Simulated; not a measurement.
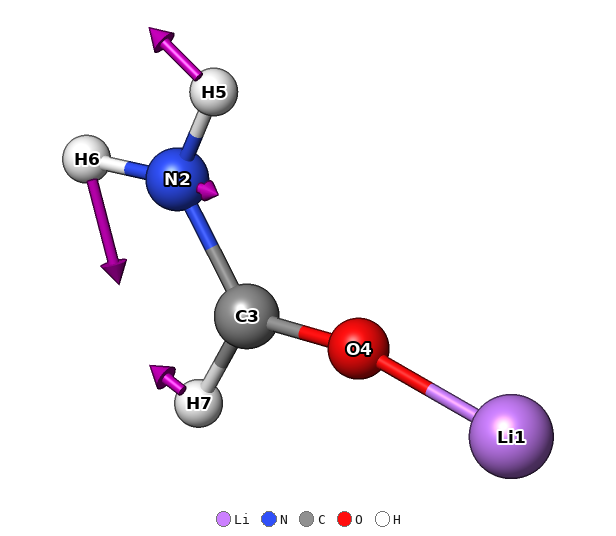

The arrows show one normal mode. State: charge +1, singlet. Harmonic vibrations computed with RKS PBE0-D4/def2-TZVP at a stationary point of the same level.

Question: At what wavenumber does it lie?

Answer: 1110 cm⁻¹; it is mode 8 of 15 counted from the lowest.

The PBE0-D4/def2-TZVP vibrational analysis behind this (7 atoms in its input) needed 52 s on 2 threads of Arm Neoverse V1. The host was shared with other jobs. The program was a development build.
